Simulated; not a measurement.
# Thickness series of a Os/BeO/Rh junction, part 5 of 5

Aim: the conductance of Os/BeO/Rh junctions as the barrier thickens. The lower electrode is Os hcp(0001), the upper one Rh fcc(111); the barrier is BeO wurtzite(0001) (whole bilayers). In the first transport cell, after relaxation, the nearest pair of electrode and barrier is Os–O at 2.15 Å, along the normal, at the lower face and Rh–Be at 2.46 Å, along the normal, at the upper one. All share a net of side 2.75 Å, which strains the lower electrode by +0.0 %, the upper one by +1.5 % and the barrier by +1.5 %, against typed lattice constants near PBE's. The first steps treat the bulk electrodes alone.

PBE DFT, plane waves, PAW files (the session's first sound run).

So far, transmission at the Fermi level (a spin, zone mean): step 5 (T(E) of the junction) 2.1e-5; step 6 (conductance, atomic planes in the barrier 4, gap between the electrodes 7.29 Å) 0.00330; step 7 (conductance, 27 atoms) 2.7e-5. Also channels of the lower lead: step 5 1.23; step 7 1.22.

### 11. A repeat with changed settings, 27 atoms: output.transmission.temperature = 150.0

This step: PBE DFT, plane waves, PAW files; ballistic transmission by layer matching between semi-infinite leads; changed: output.transmission.temperature = 150.0.

System of this step: Os/BeO/Rh. The cell holds 27 atoms: 11 Os, 4 O, 4 Be and 8 Rh. Its edges and angles: a = 2.750 Å, b = 2.750 Å, c = 62.706 Å, α = 90.0°, β = 90.0°, γ = 120.0°. Regions: left electrode, 11 atoms (11 Os); barrier, 8 atoms (4 O and 4 Be); right electrode, 8 atoms (8 Rh). Vacuum lies along c.

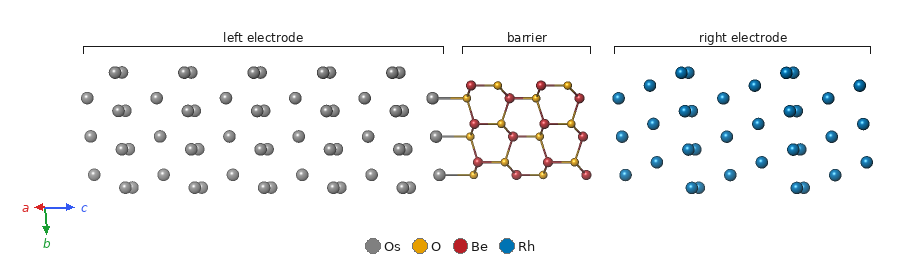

The cell of this step (osmium grey, oxygen orange, beryllium red, rhodium blue). 1×3×1 cells are drawn. Some periodic images of atoms are drawn too.

It is meant to test how the leads' temperature enters. Where the input is shown as a difference, that is against the step before, not the twin.

Contents of input.yaml:

```yaml
crystal:
  lattice:
    - [2.75, 0.0, 0.0]
    - [-1.375, 2.3815698604, 0.0]
    - [0.0, 0.0, 62.7060694067]
  atoms:
    - { symbol: Os, position: [0.33333333, 0.66666667, 0.1116319372] }
    - { symbol: Os, position: [0.0, 0.0, 0.1463365119] }
    - { symbol: Os, position: [0.33333333, 0.66666667, 0.1810410867] }
    - { symbol: Os, position: [0.0, 0.0, 0.2157456614] }
    - { symbol: Os, position: [0.33333333, 0.66666667, 0.2504502362] }
    - { symbol: Os, position: [0.0, 0.0, 0.285154811] }
    - { symbol: Os, position: [0.33333333, 0.66666667, 0.3198593857] }
    - { symbol: Os, position: [0.0, 0.0, 0.3545639605] }
    - { symbol: Os, position: [0.33333333, 0.66666667, 0.3892685352] }
    - { symbol: Os, position: [0.0, 0.0, 0.42397311] }
    - { symbol: Os, position: [0.33333333, 0.66666667, 0.457246151] }
    - { symbol: O, position: [0.33333333, 0.66666667, 0.4915573405] }
    - { symbol: Be, position: [0.66666667, 0.33333333, 0.4992250875] }
    - { symbol: O, position: [0.66666667, 0.33333333, 0.5260421051] }
    - { symbol: Be, position: [0.33333333, 0.66666667, 0.5343502983] }
    - { symbol: O, position: [0.33333333, 0.66666667, 0.5610004147] }
    - { symbol: Be, position: [0.66666667, 0.33333333, 0.5692937494] }
    - { symbol: O, position: [0.66666667, 0.33333333, 0.5960255619] }
    - { symbol: Be, position: [0.33333333, 0.66666667, 0.6043140161] }
    - { symbol: Rh, position: [0.33333333, 0.66666667, 0.643484696] }
    - { symbol: Rh, position: [0.66666667, 0.33333333, 0.6783210264] }
    - { symbol: Rh, position: [0.0, 0.0, 0.7133288658] }
    - { symbol: Rh, position: [0.33333333, 0.66666667, 0.7483367052] }
    - { symbol: Rh, position: [0.66666667, 0.33333333, 0.7833445446] }
    - { symbol: Rh, position: [0.0, 0.0, 0.818352384] }
    - { symbol: Rh, position: [0.33333333, 0.66666667, 0.8533602234] }
    - { symbol: Rh, position: [0.66666667, 0.33333333, 0.8883680628] }
kpoints:
  mp_grid: { grid: [12, 12, 1] }
scf:
  occupations: { method: fermi_dirac, width: 0.1 }
  max_iter: 150
hamiltonian:
  xc: pbe
output:
  transmission:
    kmesh: [18, 18]
    e_range: [-2, 3]
    de: 0.1
    leads: [[4, 6], [23, 24]]
    temperature: 150.0
  dos: { projected: true, e_range: [-6, 5], de: 0.05 }
  write_potential: true
  write_density: true
  volumetric_format: npy
```

Run with:

```sh
dft run input.yaml --threads 4 --pin off --max-ram 12288MiB --backend cpu --events-out ev --progress --plain --runs-dir out
```

Numbers of over 12 decimals in the logs are rounded to 6 here.

Log:

```text
[...]
Crystal: 27 atoms, lattice volume = 410.682 Å³
Basis set: ecut = 420 eV, 8039 PW (Γ)
Bands: 207, of which v1, the nominal top of the filled ones, is band 172 counted from 1 (171 counted from 0)
Symmetry: 6 space group operations
[...]
k-points: 19 of 144 (time reversal used)
[...]
SCF iter   1: F=—  HF=-179104.556385 eV  |F-HF|=—  |Δ(HF+E_count)|=         —  Δρ=5.07e-2  dr2=2.96e3  ethr=1.77e-3  ⟨swp⟩=7.1  Hψ=16359  notcnv=0  defer=56
[...]
SCF iter  11: F=-179101.911585 eV  HF=-179101.911585 eV  |F-HF|=7.97e-9  |Δ(HF+E_count)|=   4.28e-9  Δρ=1.17e-6  dr2=1.43e-8  ethr=2.91e-11  ⟨swp⟩=11.1  Hψ=11102  notcnv=0
SCF 1 converged in 11 iterations: F = -179101.911585 eV  dr2 = 1.43e-8
[...]
transmission: 226 of 2257 steps passed
transmission: 452 of 2257 steps passed
[...]
transmission: 2257 of 2257 steps passed
[...]
SCF converged after 11 iterations
Free energy (F): -179101.911585 eV
[...]
Internal energy: -179101.253706 eV  (E = F + TS)
E sigma→0 (E₀):  -179101.582646 eV
Entropy (-TS):   -0.657879 eV (-24.366 meV/atom)
Fermi energy:    15.824118 eV
[...]
--- Band table (eV; the first three rows and the last of 19) ---
  k-point 0: bands = [... 168 lower, 14.8172, 14.8172, 14.8355, 14.8355, 14.9172, 14.9172, 15.0764, 15.0764, ... 31 higher]
  k-point 1: bands = [... 168 lower, 14.6012, 14.6402, 14.6568, 14.7374, 14.8043, 14.8181, 14.9911, 15.0021, ... 31 higher]
  k-point 2: bands = [... 168 lower, 14.4083, 14.4258, 14.4862, 14.5043, 14.5749, 14.7344, 14.7379, 14.8404, ... 31 higher]
  k-point 18: bands = [... 168 lower, 15.9603, 16.0142, 16.1682, 16.1831, 16.2119, 16.3004, 16.7067, 17.0220, ... 31 higher]
--- Transmission ---
  basis      : 55 plane waves across, 61 finite elements along
  points     : 37, standing for a mesh of 18 x 18
[...]
channels       : 1.225309e0 a spin
[...]
slowest decay  : 0.1016 /Å at (0.2222, 0.2222)
[...]
channels       : 1.796296e0 a spin
[...]
junction   : crystal 0 to crystal 1, 17.49 to 46.53 Å
    transmission   : 2.119796e-5 a spin
[...]
```

Run time: 2.4 min. Hardware: 4 threads of Arm Neoverse V2, shared host; peak memory 2.9 GiB; 8.4 min of CPU time.

Numbers from this step:

```yaml
free_energy: -179101.9116 eV
fermi_energy: 15.82 eV
transmission_at_the_fermi_level_a_spin_zone_mean: 2.12e-5
channels_of_the_lower_lead: 1.225
channels_of_the_upper_lead: 1.796
```

One spin. The transmission, zone mean by energy, zero at the Fermi level:

```
energy (eV)  transmission, zone mean
      -2.00                  0.00172
      -1.60                   4.6e-4
      -1.30                   4.1e-4
      -1.20                   1.5e-4
      -1.00                   2.3e-4
      -0.80                   1.4e-4
      -0.50                   6.0e-5
      -0.30                   1.5e-4
      -0.10                   2.5e-5
       0.00                   2.1e-5
       0.30                   3.4e-5
       0.70                   2.1e-5
       1.10                   5.3e-5
       1.50                   9.9e-5
       1.70                   1.6e-4
       1.80                   1.5e-4
       2.20                   1.5e-4
       2.30                   2.3e-4
       2.60                   1.2e-4
       3.00                   2.2e-4
```

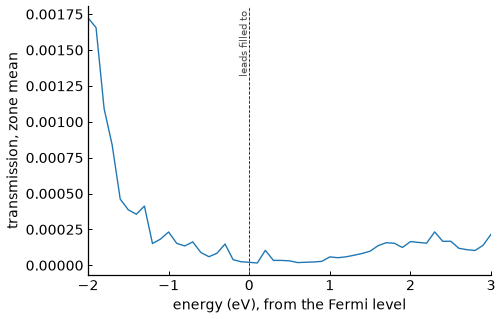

Transmission, zone mean, plotted against energy.

One spin. The open channels, zone mean by energy, zero at the Fermi level:

```
energy (eV)  lower lead  upper lead
     -2.000        1.67        1.81
     -1.500        1.42        1.75
     -1.000        1.30        1.91
     -0.500        1.32        1.70
      0.000        1.23        1.80
      0.500        1.11        1.91
      1.000        1.47       0.605
      1.500        1.77       0.657
      2.000        1.91       0.694
      2.500        1.13       0.769
      3.000       0.833       0.806
```

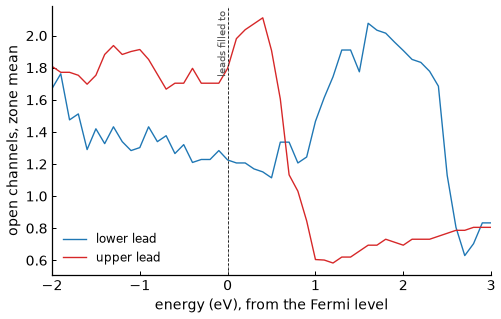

Open channels, zone mean against energy.

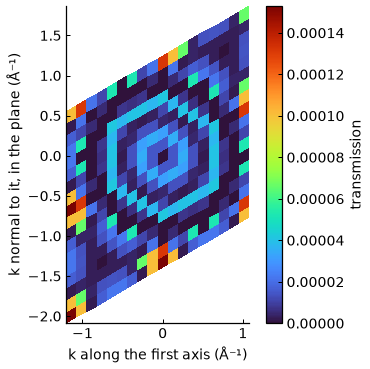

Transmission over k1 and k2. At 0.0000 eV from the Fermi level.

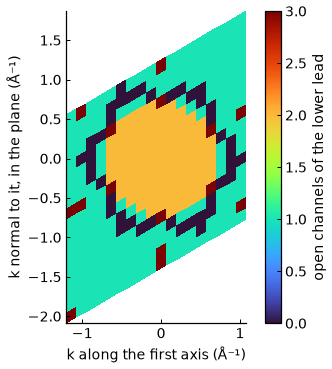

Open channels of the lower lead over k1 and k2. At 0.0000 eV from the Fermi level.

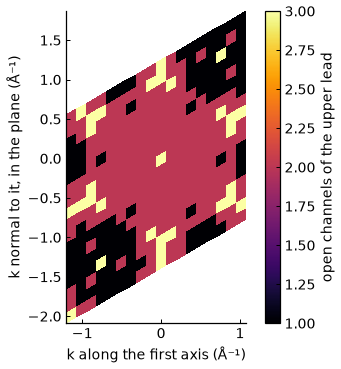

Open channels of the upper lead over k1 and k2. At 0.0000 eV from the Fermi level.

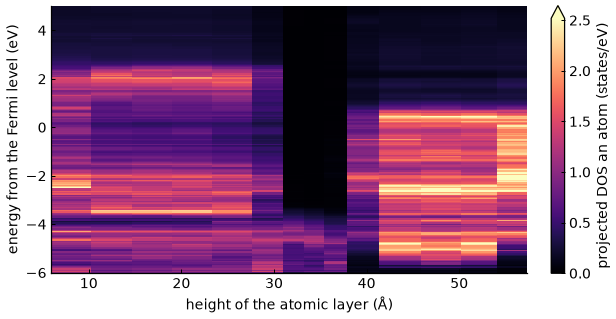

Projected DOS an atom over height of the atomic layer and energy from the Fermi level. Layers: Os Os Os Os Os Os Os Os Os Os Os O Be O Be O Be O Be Rh Rh Rh Rh Rh Rh Rh Rh; projections on atoms miss part of the total, and the computed bands can run out at the top of the range; a column is the mean of 2 neighbouring layers, the last of those left over.

The temperature enters the conductance and not T(E) itself. This run's window or step doesn't suffice for the thermal average, so it gives no conductance.

### 12. The same cell, other settings, 23 atoms

This step: PBE DFT, plane waves, PAW files; ballistic transmission by layer matching between semi-infinite leads; changed: output.transmission.leads = null.

System of this step: Os/BeO/Rh. The cell holds 23 atoms: 11 Os, 2 O, 2 Be and 8 Rh. Its edges and angles: a = 2.750 Å, b = 2.750 Å, c = 58.318 Å, α = 90.0°, β = 90.0°, γ = 120.0°. Regions: left electrode, 11 atoms (11 Os); barrier, 4 atoms (2 O and 2 Be); right electrode, 8 atoms (8 Rh). Vacuum lies along c.

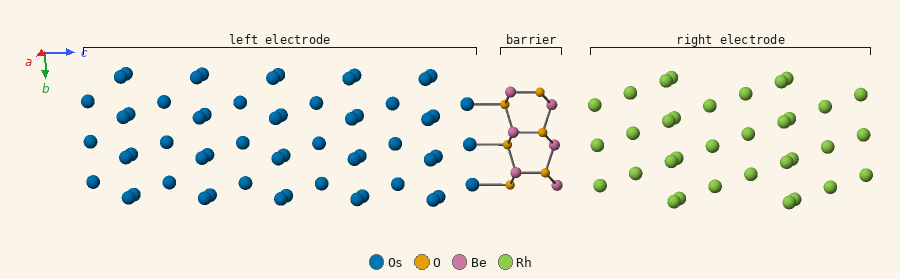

The cell of this step (osmium blue, oxygen orange, beryllium pink, rhodium green). 1×3×1 cells are drawn. Some periodic images of atoms are drawn too.

This run repeats an earlier one, its twin (the conductance run, 4 atomic planes between the electrodes), with one setting changed (output.transmission.leads; files written aside). It is meant to test whether the program finds a usable lead, or takes the one named. Where the input is shown as a difference, that is against the step before, not the twin.

Contents of input.yaml:

```yaml
crystal:
  lattice:
    - [2.75, 0.0, 0.0]
    - [-1.375, 2.3815698604, 0.0]
    - [0.0, 0.0, 58.317681903]
  atoms:
    - { symbol: Os, position: [0.33333333, 0.66666667, 0.1200322059] }
    - { symbol: Os, position: [0.0, 0.0, 0.1573482891] }
    - { symbol: Os, position: [0.33333333, 0.66666667, 0.1946643724] }
    - { symbol: Os, position: [0.0, 0.0, 0.2319804557] }
    - { symbol: Os, position: [0.33333333, 0.66666667, 0.2692965389] }
    - { symbol: Os, position: [0.0, 0.0, 0.3066126222] }
    - { symbol: Os, position: [0.33333333, 0.66666667, 0.3439287055] }
    - { symbol: Os, position: [0.0, 0.0, 0.3812447887] }
    - { symbol: Os, position: [0.33333333, 0.66666667, 0.418560872] }
    - { symbol: Os, position: [0.0, 0.0, 0.4558769552] }
    - { symbol: Os, position: [0.33333333, 0.66666667, 0.4916537823] }
    - { symbol: O, position: [0.33333333, 0.66666667, 0.5285468781] }
    - { symbol: Be, position: [0.66666667, 0.33333333, 0.5367916207] }
    - { symbol: O, position: [0.66666667, 0.33333333, 0.5656266106] }
    - { symbol: Be, position: [0.33333333, 0.66666667, 0.5745387684] }
    - { symbol: Rh, position: [0.33333333, 0.66666667, 0.6166570297] }
    - { symbol: Rh, position: [0.66666667, 0.33333333, 0.6541147833] }
    - { symbol: Rh, position: [0.0, 0.0, 0.6917569518] }
    - { symbol: Rh, position: [0.33333333, 0.66666667, 0.7293991202] }
    - { symbol: Rh, position: [0.66666667, 0.33333333, 0.7670412887] }
    - { symbol: Rh, position: [0.0, 0.0, 0.8046834572] }
    - { symbol: Rh, position: [0.33333333, 0.66666667, 0.8423256257] }
    - { symbol: Rh, position: [0.66666667, 0.33333333, 0.8799677941] }
kpoints:
  mp_grid: { grid: [12, 12, 1] }
scf:
  occupations: { method: fermi_dirac, width: 0.1 }
  max_iter: 150
hamiltonian:
  xc: pbe
output:
  transmission: { kmesh: [30, 30], e_range: [-0.26, 0.27], de: 0.0375 }
```

Log:

```text
[...]
Crystal: 23 atoms, lattice volume = 381.941 Å³
Basis set: ecut = 420 eV, 7473 PW (Γ)
Bands: 197, of which v1, the nominal top of the filled ones, is band 164 counted from 1 (163 counted from 0)
Symmetry: 6 space group operations
[...]
k-points: 19 of 144 (time reversal used)
[...]
SCF iter   1: F=—  HF=-177778.498466 eV  |F-HF|=—  |Δ(HF+E_count)|=         —  Δρ=5.58e-2  dr2=2.82e3  ethr=1.77e-3  ⟨swp⟩=7.1  Hψ=15165  notcnv=0  defer=54
[...]
SCF iter  10: F=-177775.526744 eV  HF=-177775.526744 eV  |F-HF|=2.99e-8  |Δ(HF+E_count)|=   2.19e-8  Δρ=1.92e-6  dr2=4.07e-8  ethr=3.05e-11  ⟨swp⟩=11.2  Hψ=11375  notcnv=0
SCF 1 converged in 10 iterations: F = -177775.526744 eV  dr2 = 4.07e-8
[...]
transmission: 1238 of 12376 steps passed
transmission: 2478 of 12376 steps passed
[...]
transmission: 12376 of 12376 steps passed
SCF converged after 10 iterations
Free energy (F): -177775.526744 eV
[...]
Internal energy: -177774.868713 eV  (E = F + TS)
E sigma→0 (E₀):  -177775.197729 eV
Entropy (-TS):   -0.658031 eV (-28.610 meV/atom)
Fermi energy:    16.366301 eV
[...]
--- Band table (eV; the first three rows and the last of 19) ---
  k-point 0: bands = [... 160 lower, 15.3593, 15.3593, 15.3776, 15.3776, 15.4592, 15.4592, 15.6186, 15.6186, ... 29 higher]
  k-point 1: bands = [... 160 lower, 15.1415, 15.1826, 15.1987, 15.2793, 15.3464, 15.3613, 15.5338, 15.5442, ... 29 higher]
  k-point 2: bands = [... 160 lower, 14.9503, 14.9680, 15.0286, 15.0465, 15.1192, 15.2765, 15.2799, 15.3820, ... 29 higher]
  k-point 18: bands = [... 160 lower, 16.5025, 16.5563, 16.7104, 16.7253, 16.7539, 16.8420, 17.2489, 17.5636, ... 29 higher]
--- Transmission ---
  basis      : 55 plane waves across, 93 finite elements along
  points     : 91, standing for a mesh of 30 x 30
[...]
filled         : 15.2 meV under the level at which it is neutral
    channels       : 1.221111e0 a spin
[...]
slowest decay  : 0.0742 /Å at (0.2667, 0.0667)
[...]
filled         : 17.5 meV under the level at which it is neutral
    channels       : 1.766667e0 a spin
[...]
slowest decay  : 0.0509 /Å at (0.4000, 0.2000)
  junction   : crystal 0 to crystal 1, 17.49 to 42.94 Å
    transmission   : 3.301350e-3 a spin
[...]
resistance     : 1.8801e-1 Ω µm² beyond half of each lead's own
  junction   : crystal 0 to crystal 0, 17.49 to 71.46 Å
    transmission   : 3.009948e-11 a spin
[...]
resistance     : 8.2582e5 Ω µm² beyond half of each lead's own
  junction   : crystal 1 to crystal 0, 45.13 to 71.46 Å
    transmission   : 1.272745e-10 a spin
[...]
resistance     : 3.9205e6 Ω µm² beyond half of each lead's own
  junction   : crystal 1 to crystal 1, 45.13 to 101.25 Å
    transmission   : 5.626764e-10 a spin
[...]
resistance     : 8.2819e6 Ω µm² beyond half of each lead's own
```

Run time: 4.1 min. Hardware: 4 threads; peak memory 2.2 GiB; 15 min of CPU time.

This number moved little. The conductance is 5.3e12 S/m² against 5.3e12 S/m² in the twin: no change within 1 %, at 2.0 times the CPU time.

Side by side:

```
                                        quantity  this run  sound run  difference
                     junction conductance (S/m²)  5.302e12   5.281e12      2.1e10
resistance-area product beyond the leads (Ω um²)   0.18801    0.18876     -7.5e-4
```

### 13. Outcome

- 1/G at 7.29 Å gap: 0.189 Ω um²
- 1/G at 16.1 Å gap: 6121 Ω um²
- decay constant β: 1.18 Å⁻¹

A fit of ln G against d gives β = 1.2 Å⁻¹, and step by step the slopes are 1.08 and 1.29 Å⁻¹. They agree within a fifth, so G falls as one exponential, by a factor of ten every 2.0 Å. At the Fermi level the layers of the barrier in the wide-window run (8 planes) hold from 1.2e-4 to 0.043 states an eV and atom. A semilocal functional narrows gaps, which tends to make the decay too slow. The program's largest error estimate on these conductances is 94 %, from the leads' potential steps, in the run that gave 5.3e12 S/m², so that value may be off by a large factor, and what is derived from it shares the doubt. In 3 of these 3 runs a lead's potential steps by more than 25 meV, which the program flags as too much. No spin-orbit coupling, phonons, disorder or image charges enter; the interfaces are ordered, one cell wide and lattice-matched by strain. Semilocal gaps are too small, which can bring a band edge of the barrier nearer to the Fermi level than it is.

[Logs are printed without paths, hosts, clocks, repeated set-up lines and the standing remarks that a program may print on its own settings, such as how far it seeks lower states.]

[Hosts, paths, dates, database ids (printed as entryN), source tags and the programs' standing remarks are cut or masked in the printed files.]
